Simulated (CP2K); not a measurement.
# C 1s spectrum of tert-butanol

Tert-butanol (C₄H₁₀O) as a free molecule: its C 1s excitations, computed by linear-response time-dependent DFT in CP2K (PBE with 45 % exact exchange, aug-cc-pVDZ basis) at a relaxed geometry; the core level is corrected by the GW2X method. Each line is drawn as a Gaussian of 0.6 eV full width. Dashed lines mark the ionisation thresholds.

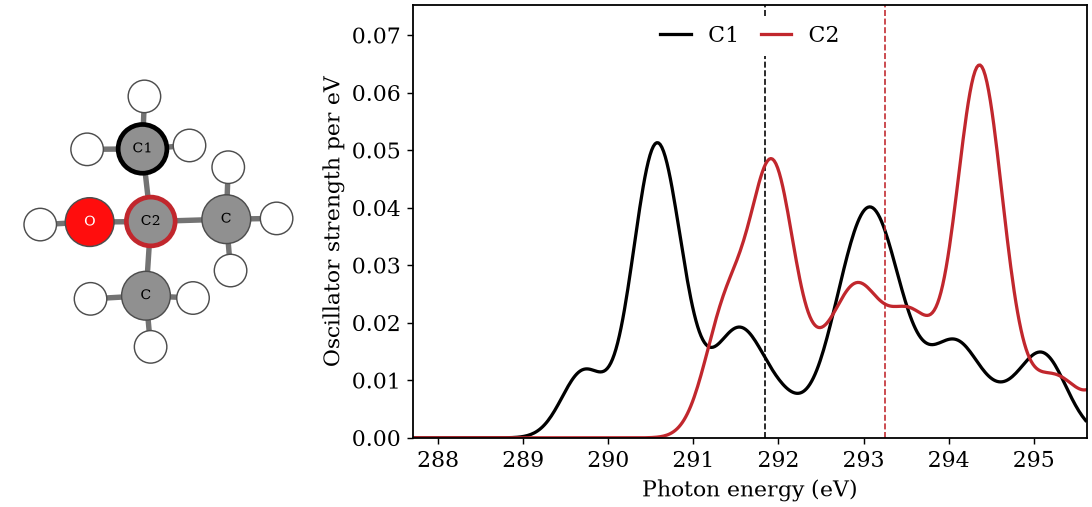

The first maxima lie at 289.7 eV, a weak one, for C1 (bonded to C and three H) and 291.9 eV for C2 (bonded to three C and O). The level of C2 is the deepest: its ionisation energy, 293.2 eV, exceeds that of C1 by 1.4 eV. C1 stands for three atoms with the same bonds; the curves are for one atom. C 1s lines computed in this way lie anywhere from about right to 2.5 eV too high, depending on the molecule; vibrations are left out. Lines above the threshold stand for a continuum and depend on the basis set.

Cost of the run (CP2K, core-level spectrum, PBEh(45%), all-electron, C4H10O, 15 atoms, basis aug-cc-pVDZ): 53 s of wall time on 2 threads of Intel Xeon Platinum 8375C at 2.90GHz (Ice Lake), shared host.
